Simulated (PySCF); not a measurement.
```xyz
6
charge 0, multiplicity 1
H     1.1665    0.8497   -0.4330
O     0.3325    0.6529   -0.0020
C     0.6028    0.0189    1.2269
H    -0.3586   -0.1926    1.6958
H     1.1808    0.6560    1.9078
H     1.1356   -0.9315    1.0989
```

Work out the structure from the coordinates.

Formula CH4O. The point group is Cs. Coordination: 1 O bent; 1 C tetrahedral.

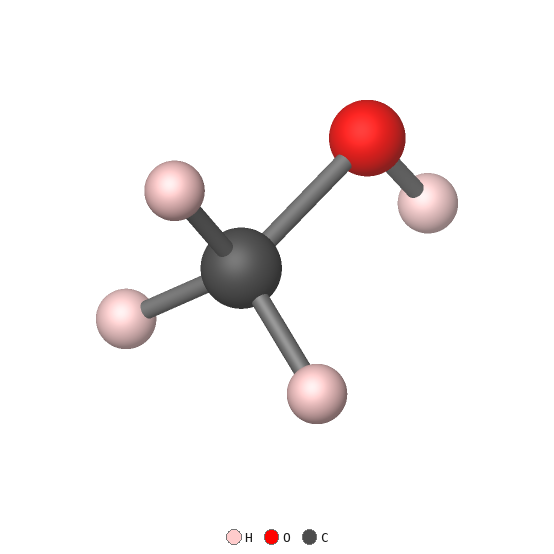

Simulated data, not a measurement (program: PySCF).

The PBE0-D4/def2-TZVP vibrational analysis behind this (6 atoms in its input) took 31 s (wall time) on 4 threads of Arm Neoverse V1. The host was shared, so the time is rough.
